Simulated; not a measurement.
# Zn3Cu4Au13: random occupations of a lattice, part 2 of 4

This session takes Zn3Cu4Au13 and sets out to place the elements on a lattice in several ways and compare the relaxed cells.

DFT PBEsol, scalar-relativistic, plane waves, PAW.

## Step 4: More of the same log: elements placed on the bcc lattice with like neighbours

The log, continued:

```text
  k-point 0: bands = ["-93.1593", "-93.1061", "-93.0819", "-93.0668", "-87.0926", "-87.0398", "-87.0299", "-86.9834", "-86.9713", "-86.9538", "-86.9478", "-86.9453", "-86.9255", "-86.8790", "-86.8734", "-86.8360", "-86.7910", "-50.7346", "-50.6948", "-50.6825", "-50.6674", "-50.6464", "-50.6402", "-50.6307", "-50.6296", "-50.6188", "-50.6017", "-50.5916", "-50.5820", "-38.5184", "-38.4979", "-38.4901", "-38.4790", "-38.4738", "-38.4659", "-38.4631", "-38.4428", "-38.4330", "-38.4241", "-38.4158", "-38.4089", "-38.3948", "-38.3891", "-38.3829", "-38.3787", "-38.3731", "-38.3671", "-38.3593", "-38.3491", "-38.3424", "-38.3281", "-38.3248", "-38.3149", "-38.3031", "-38.3006", "-38.2910", "-38.2832", "-38.2700", "-38.2625", "-38.2505", "-38.2467", "-38.2417", "-38.2263", "-38.2172", "-38.1913", "-38.1875", "-38.1806", "-38.1471", "9.3602", "10.6155", "10.8357", "10.9499", "10.9865", "11.0066", "11.0945", "11.1155", "11.1960", "11.2001", "11.2401", "11.2712", "11.3315", "11.3620", "11.4109", "11.4392", "11.4559", "11.5178", "11.5791", "11.7382", "11.9142", "12.0408", "12.2366", "12.3332", "12.4111", "12.4534", "12.5283", "12.5756", "12.5945", "12.6249", "12.7565", "12.8610", "12.8906", "13.0224", "13.0694", "13.1974", "13.2690", "13.3143", "13.3595", "13.4049", "13.4554", "13.5317", "13.5797", "13.6296", "13.6833", "13.7968", "13.8496", "13.8646", "13.9637", "13.9911", "14.0275", "14.0599", "14.1145", "14.1826", "14.2546", "14.2789", "14.3409", "14.4117", "14.4263", "14.5087", "14.5656", "14.6349", "14.7131", "14.7883", "14.8967", "14.9687", "15.0112", "15.0376", "15.1208", "15.1494", "15.2251", "15.2557", "15.3431", "15.4113", "15.4374", "15.4863", "15.5406", "15.6257", "15.7506", "15.7643", "15.8554", "15.9074", "15.9601", "16.0470", "16.0791", "16.1581", "16.2486", "16.2759", "16.3682", "16.4112", "16.4859", "16.5084", "16.6117", "16.6631", "16.7041", "16.7391", "16.7731", "16.8271", "16.8728", "16.8900", "16.9543", "16.9698", "17.0072", "17.0541", "17.1068", "17.1548", "17.2928", "18.0582", "18.1850", "18.2692", "18.3600", "18.7541", "19.0585", "19.2722", "19.5214", "20.0909", "20.3467", "21.1624", "21.6918", "21.8432", "21.9585", "22.8523", "23.0425", "23.2266", "23.4972", "23.7199", "24.1979", "24.5007", "24.8342", "25.0796", "25.2653", "25.7845", "25.8517", "26.0051", "26.2979", "26.3110", "26.4900", "27.3249", "27.4331", "27.6200", "27.8275", "27.9642", "28.2136", "28.3278", "28.6702", "29.0533", "29.2966", "29.8681"]
  k-point 1: bands = ["-93.1593", "-93.1061", "-93.0819", "-93.0668", "-87.0926", "-87.0398", "-87.0299", "-86.9834", "-86.9713", "-86.9538", "-86.9478", "-86.9453", "-86.9255", "-86.8790", "-86.8734", "-86.8360", "-86.7910", "-50.7346", "-50.6948", "-50.6825", "-50.6674", "-50.6464", "-50.6402", "-50.6307", "-50.6296", "-50.6188", "-50.6017", "-50.5916", "-50.5820", "-38.5184", "-38.4950", "-38.4900", "-38.4850", "-38.4744", "-38.4665", "-38.4607", "-38.4422", "-38.4306", "-38.4242", "-38.4142", "-38.4080", "-38.3948", "-38.3886", "-38.3847", "-38.3810", "-38.3747", "-38.3645", "-38.3604", "-38.3533", "-38.3386", "-38.3283", "-38.3227", "-38.3149", "-38.3035", "-38.2989", "-38.2933", "-38.2825", "-38.2735", "-38.2602", "-38.2504", "-38.2461", "-38.2419", "-38.2266", "-38.2172", "-38.1911", "-38.1876", "-38.1805", "-38.1471", "9.5383", "10.3544", "10.5636", "10.9322", "10.9716", "10.9929", "11.0145", "11.1269", "11.1786", "11.2263", "11.2685", "11.2959", "11.3222", "11.3797", "11.3914", "11.4324", "11.4676", "11.5421", "11.8131", "11.8838", "11.9980", "12.0515", "12.1501", "12.3121", "12.4322", "12.4745", "12.5734", "12.6037", "12.6716", "12.7412", "12.8102", "12.8991", "12.9946", "13.0411", "13.0690", "13.1427", "13.2396", "13.2627", "13.3420", "13.4023", "13.4352", "13.4679", "13.5505", "13.6064", "13.6477", "13.7379", "13.7692", "13.8149", "13.8688", "13.9295", "14.0023", "14.0309", "14.1180", "14.1524", "14.2675", "14.3247", "14.3596", "14.4525", "14.4955", "14.5290", "14.6181", "14.6498", "14.7517", "14.7775", "14.8341", "14.9221", "14.9519", "14.9863", "15.0818", "15.2021", "15.2718", "15.2868", "15.3321", "15.3570", "15.4286", "15.4910", "15.5676", "15.6517", "15.6942", "15.7889", "15.8669", "15.9008", "16.0300", "16.0695", "16.1144", "16.1906", "16.2532", "16.2867", "16.4076", "16.4826", "16.4918", "16.5488", "16.5970", "16.6536", "16.7108", "16.7409", "16.7824", "16.8259", "16.8762", "16.9036", "16.9376", "16.9832", "17.0137", "17.0369", "17.1062", "17.1445", "17.4638", "17.5773", "17.6343", "17.9009", "18.6922", "18.9568", "19.2892", "20.0879", "20.2467", "20.4565", "20.5928", "20.8749", "21.1560", "21.3855", "21.6083", "22.0598", "22.3346", "22.9177", "23.2918", "23.3681", "24.0317", "24.8855", "25.1504", "25.3505", "25.5058", "25.8965", "26.3248", "26.5251", "26.8097", "26.9298", "27.1349", "27.2556", "27.4293", "27.5299", "27.9064", "28.1429", "28.1874", "28.4647", "28.7095", "29.1347", "29.2975", "29.5541"]
  k-point 2: bands = ["-93.1593", "-93.1061", "-93.0819", "-93.0668", "-87.0926", "-87.0398", "-87.0299", "-86.9834", "-86.9713", "-86.9538", "-86.9478", "-86.9453", "-86.9255", "-86.8790", "-86.8734", "-86.8360", "-86.7910", "-50.7346", "-50.6948", "-50.6825", "-50.6674", "-50.6464", "-50.6402", "-50.6307", "-50.6296", "-50.6188", "-50.6017", "-50.5916", "-50.5820", "-38.5184", "-38.4941", "-38.4898", "-38.4852", "-38.4739", "-38.4669", "-38.4604", "-38.4428", "-38.4313", "-38.4267", "-38.4118", "-38.4097", "-38.3920", "-38.3904", "-38.3871", "-38.3835", "-38.3721", "-38.3668", "-38.3546", "-38.3486", "-38.3418", "-38.3299", "-38.3241", "-38.3158", "-38.3058", "-38.2951", "-38.2927", "-38.2844", "-38.2701", "-38.2613", "-38.2515", "-38.2441", "-38.2397", "-38.2338", "-38.2140", "-38.1907", "-38.1879", "-38.1810", "-38.1470", "9.5599", "10.1894", "10.6177", "10.9811", "11.0107", "11.0327", "11.0796", "11.1170", "11.1629", "11.2076", "11.2265", "11.2827", "11.3132", "11.3671", "11.4044", "11.4379", "11.4605", "11.5342", "11.7715", "11.9132", "12.0404", "12.1427", "12.1777", "12.2938", "12.3413", "12.4741", "12.5601", "12.5896", "12.6570", "12.7464", "12.7612", "12.8553", "12.9588", "12.9958", "13.0675", "13.1353", "13.1920", "13.2517", "13.3672", "13.3918", "13.4427", "13.5167", "13.5868", "13.6598", "13.7054", "13.7291", "13.7572", "13.8954", "13.9562", "14.0039", "14.0449", "14.1361", "14.1837", "14.2199", "14.2733", "14.3155", "14.3736", "14.4269", "14.4816", "14.5371", "14.6058", "14.6894", "14.7424", "14.7896", "14.8080", "14.9011", "14.9437", "15.0202", "15.0408", "15.1175", "15.1976", "15.2650", "15.2892", "15.3716", "15.4587", "15.4999", "15.5431", "15.6192", "15.6990", "15.7312", "15.8340", "15.8888", "16.0071", "16.0771", "16.1500", "16.1866", "16.2373", "16.2997", "16.3496", "16.3991", "16.4420", "16.5124", "16.5896", "16.6704", "16.6773", "16.7386", "16.7858", "16.8266", "16.8617", "16.9258", "16.9499", "17.0006", "17.0512", "17.0806", "17.1349", "17.1823", "17.2080", "17.4138", "17.6406", "18.2590", "18.4300", "18.5744", "19.3211", "19.8514", "20.1430", "20.2805", "20.4286", "21.2792", "21.3738", "21.8155", "22.1966", "22.5398", "22.9394", "23.0979", "23.4543", "23.6435", "24.1979", "24.8757", "25.1193", "25.2642", "25.4091", "25.5340", "25.7540", "25.8605", "26.1669", "26.3824", "26.6940", "27.1045", "27.2581", "27.3663", "27.4951", "27.8944", "28.1862", "28.2750", "28.4698", "29.0144", "29.2056", "29.2943"]
  k-point 3: bands = ["-93.1593", "-93.1061", "-93.0819", "-93.0668", "-87.0926", "-87.0398", "-87.0299", "-86.9834", "-86.9713", "-86.9538", "-86.9478", "-86.9453", "-86.9255", "-86.8790", "-86.8734", "-86.8360", "-86.7910", "-50.7346", "-50.6948", "-50.6825", "-50.6674", "-50.6464", "-50.6402", "-50.6307", "-50.6296", "-50.6188", "-50.6017", "-50.5916", "-50.5820", "-38.5184", "-38.4981", "-38.4903", "-38.4792", "-38.4747", "-38.4676", "-38.4609", "-38.4428", "-38.4323", "-38.4208", "-38.4175", "-38.4048", "-38.3943", "-38.3911", "-38.3870", "-38.3840", "-38.3723", "-38.3654", "-38.3564", "-38.3486", "-38.3413", "-38.3297", "-38.3216", "-38.3159", "-38.3072", "-38.2972", "-38.2933", "-38.2845", "-38.2686", "-38.2611", "-38.2519", "-38.2443", "-38.2393", "-38.2337", "-38.2139", "-38.1906", "-38.1878", "-38.1809", "-38.1470", "9.1809", "10.8388", "10.9136", "10.9665", "10.9905", "11.0152", "11.0971", "11.1277", "11.2080", "11.2315", "11.2624", "11.2922", "11.3331", "11.3719", "11.4161", "11.4503", "11.4910", "11.6082", "11.6846", "11.8184", "11.9333", "12.0201", "12.1770", "12.2668", "12.2994", "12.3950", "12.4672", "12.5599", "12.6356", "12.7199", "12.7567", "12.8790", "12.9596", "13.0051", "13.0581", "13.1152", "13.2066", "13.2619", "13.3175", "13.3629", "13.4144", "13.4694", "13.4992", "13.5387", "13.6578", "13.7114", "13.7709", "13.7979", "13.8477", "13.9068", "13.9685", "14.0019", "14.0980", "14.1872", "14.2305", "14.3055", "14.3720", "14.4081", "14.4592", "14.5853", "14.6572", "14.6954", "14.7329", "14.7923", "14.8802", "14.9133", "15.0113", "15.1246", "15.1581", "15.2116", "15.2849", "15.3514", "15.4413", "15.4673", "15.4880", "15.5309", "15.6441", "15.6533", "15.7379", "15.7947", "15.8510", "15.9446", "16.0208", "16.0532", "16.1516", "16.2157", "16.2661", "16.3174", "16.3675", "16.4053", "16.4913", "16.5133", "16.5656", "16.6480", "16.7219", "16.7656", "16.7801", "16.8183", "16.8783", "16.9288", "16.9526", "16.9870", "17.0164", "17.0621", "17.0821", "17.1493", "17.2013", "17.3921", "17.5098", "17.5478", "17.6137", "19.0145", "19.5675", "19.6651", "20.5717", "20.8212", "21.3106", "21.7766", "22.0076", "22.2651", "22.2772", "22.6517", "23.0127", "23.3445", "23.5147", "23.7821", "23.8910", "24.0112", "24.3272", "24.4777", "24.5447", "24.6458", "24.8154", "25.1228", "25.3672", "25.5897", "25.9164", "26.3769", "26.5595", "27.9723", "28.8683", "29.2877", "29.4418", "29.6496", "29.7874", "30.0102", "30.2445", "30.2980"]
--- Relaxed structure (30 steps of the walk, 27 accepted, 3 SCFs on fresh bases) ---
  F+E_penalty+E_count = -205292.18516524 eV   max|allowed force component| = 8.592e-3 eV/Å   (the final SCF, on the basis selected at the relaxed cell)
  cell:  # Å, volume = 311.5224 Å³
    - [-3.515253484464009, 3.4807708982887213, -2.114574996825364]
    - [-4.123980649210227, -1.80336801044983, 6.240573351653979]
    - [2.0729752489768662, 4.476667627737849, 6.6277429163568895]
  atoms:
    - { symbol: Cu, position: [1.0513440038235018, 0.9826582260540335, 0.049093674564649664] }
    - { symbol: Cu, position: [0.6683707785268522, 0.7084873469274499, 0.16613413237717037] }
    - { symbol: Cu, position: [0.8713806183081105, 0.8801976643834537, 0.3665225418550295] }
    - { symbol: Cu, position: [0.3532460850685598, 0.9029651793782374, 0.8702426528155819] }
    - { symbol: Zn, position: [0.7608885042799539, 0.2912529152306013, 0.2698802965919346] }
    - { symbol: Zn, position: [0.729906114759632, 0.20860229178040227, 0.7296978317974154] }
    - { symbol: Zn, position: [0.9370380310762831, 0.4078754515525185, 0.9313885072460819] }
    - { symbol: Au, position: [0.4893702103000997, 0.4922233556411172, -0.015018784643940686] }
    - { symbol: Au, position: [0.6137228353719231, 0.0881979257120613, 0.06078527864974791] }
    - { symbol: Au, position: [0.1187451046184489, 0.6119476173319559, 0.12081974248204849] }
    - { symbol: Au, position: [0.1984384962364073, 0.19601550130783468, 0.22067049419026638] }
    - { symbol: Au, position: [0.3487381746357195, 0.8083997512223822, 0.3301629852494154] }
    - { symbol: Au, position: [0.4385064712983342, 0.41050778932531085, 0.42050437132375323] }
    - { symbol: Au, position: [0.533382903781547, 1.0154776108681123, 0.5310384670228492] }
    - { symbol: Au, position: [0.9634965755304763, 0.498963091780312, 0.461619602771192] }
    - { symbol: Au, position: [0.05235206153206237, 0.09321605099634059, 0.5603032811535243] }
    - { symbol: Au, position: [0.641144747706403, 0.5980948153465546, 0.6443848881104055] }
    - { symbol: Au, position: [0.16572590493988443, 0.7023673763116265, 0.6789096015175229] }
    - { symbol: Au, position: [0.25014146410209687, 0.27576924550404713, 0.786055470850157] }
    - { symbol: Au, position: [0.8102092447037046, 0.8280523220456524, 0.8438249039751958] }
```

Run time: 5.1 min. Hardware: 4 threads of Intel Xeon 6975P-C (Granite Rapids), shared host; peak memory 1.7 GiB.

Relaxation path, one in 2:

| step | energy from step 1 (eV/cell) | largest force component (eV/Å) | pressure (GPa) | volume (Å³) |
| --- | --- | --- | --- | --- |
| 1 | 0.0000 | 1.3414 | -4.87 | 327.60 |
| 3 | -1.0908 | 0.1513 | -1.74 | 316.95 |
| 5 | -1.6379 | 0.3145 | 2.81 | 307.89 |
| 7 | -1.9784 | 0.3139 | -1.83 | 312.37 |
| 9 | -2.1774 | 0.0580 | -0.53 | 308.89 |
| 11 | -2.2376 | 0.0518 | -0.19 | 308.72 |
| 13 | -2.2467 | 0.1023 | 0.07 | 308.22 |
| 15 | -2.2522 | 0.0112 | -0.17 | 308.50 |
| 17 | -2.4526 | 0.0106 | 1.21 | 308.35 |
| 19 | -2.5937 | 0.0559 | -0.37 | 311.36 |
| 21 | -2.7650 | 0.0917 | -0.23 | 311.24 |
| 23 | -3.0465 | 0.1210 | -0.84 | 312.57 |
| 25 | -3.1425 | 0.0779 | -0.01 | 310.97 |
| 27 | -3.1726 | 0.0776 | -0.10 | 311.31 |
| 29 | -3.1896 | 0.0202 | 0.01 | 311.04 |
| 31x | -3.2011 | 0.0336 | -0.69 | 313.01 |
| 33 | -3.2225 | 0.0086 | -0.02 | 311.52 |

Step 1 is the start. Steps 17, 30, 33 repeat the geometry before on a plane-wave basis chosen anew for that cell, so the energy can jump there without any move; the table keeps such jumps. 3 steps were tried and not accepted (10, 12, 31; marked x where the table lists them).

| input's cell | before | after | change |
| --- | --- | --- | --- |
| a (Å) | 6.974 | 5.380 | -22.9 % |
| b (Å) | 6.974 | 7.694 | +10.3 % |
| c (Å) | 6.974 | 8.262 | +18.5 % |
| α (°) | 80.92 | 67.10 | -13.82° |
| β (°) | 80.92 | 97.39 | +16.48° |
| γ (°) | 80.92 | 96.90 | +15.99° |
| volume (Å³/atom) | 16.38 | 15.58 | -4.9 % |

Largest move: Au20, 0.45 Å, apart from the change of the cell.

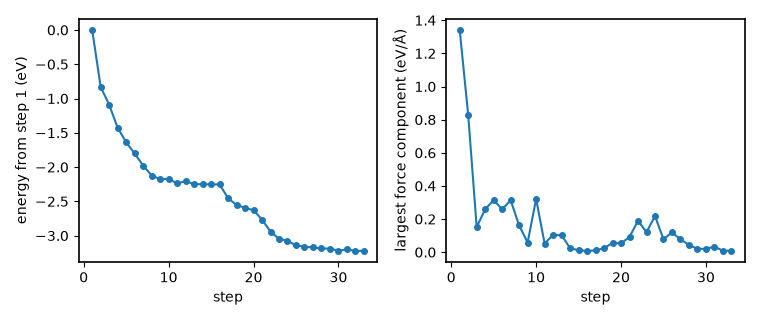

Energy and largest force along the relaxation.

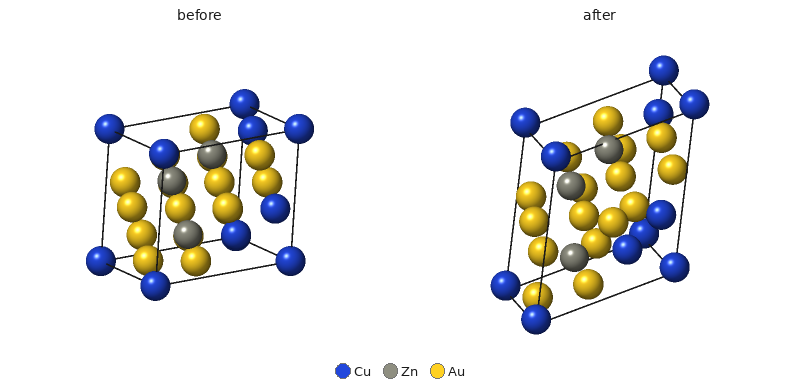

Before and after, at one scale, seen slightly off an axis. One cell is drawn; atoms on the faces stand again on the opposite ones.

[end of part 2 of 4]
